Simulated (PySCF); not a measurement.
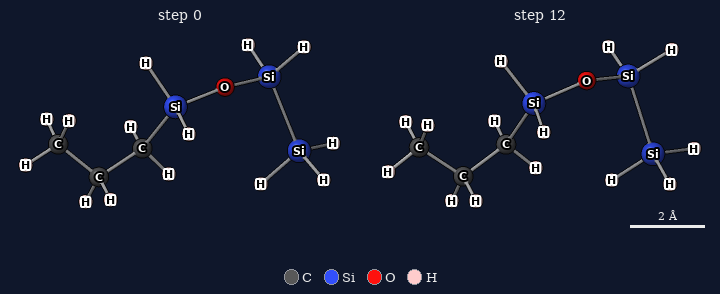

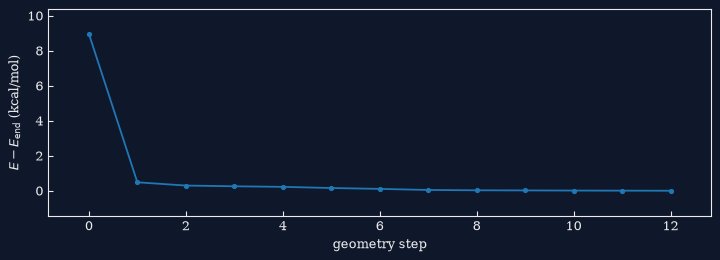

First and last geometry of a relaxation of C₃H₁₄OSi₃, with the history of the run. Style: ball-and-stick. Shown at a tilt.

The start comes from GFN2-xTB. Its atoms were then displaced at random by about 0.01 Å.

These are results of PySCF, PBE0-D3(BJ)/def2-SVP geometry optimisation, gas phase, not measurements. 

> What do the curves and the structures tell?

It converged. The energy falls by 8.96 kcal/mol in 12 geometry steps. An H atom moves most after the best rigid fit: 0.42 Å. Largest moves by element: H 0.42 Å, O 0.24 Å, Si 0.19 Å, C 0.15 Å. Among the contacts that change: O–Si 1.585 → 1.663 Å, H–Si 1.450 → 1.497 Å, C–Si 1.920 → 1.881 Å, Si–Si 2.314 → 2.351 Å. Bond angles that change, for instance: Si–O–Si 161.8° → 149.4°, Si–Si–H 115.6° → 109.0°, O–Si–H 105.4° → 110.5°. The run took 3.8 min on 1 thread of Arm Neoverse V1, on a shared host.

| step | E − E(0), kcal/mol |
| --- | --- |
| 0 | 0.00 |
| 1 | -8.48 |
| 2 | -8.67 |
| 3 | -8.71 |
| 4 | -8.74 |
| 5 | -8.81 |
| 6 | -8.86 |
| 7 | -8.92 |
| 8 | -8.94 |
| 9 | -8.94 |
| 10 | -8.95 |
| 11 | -8.96 |
| 12 | -8.96 |
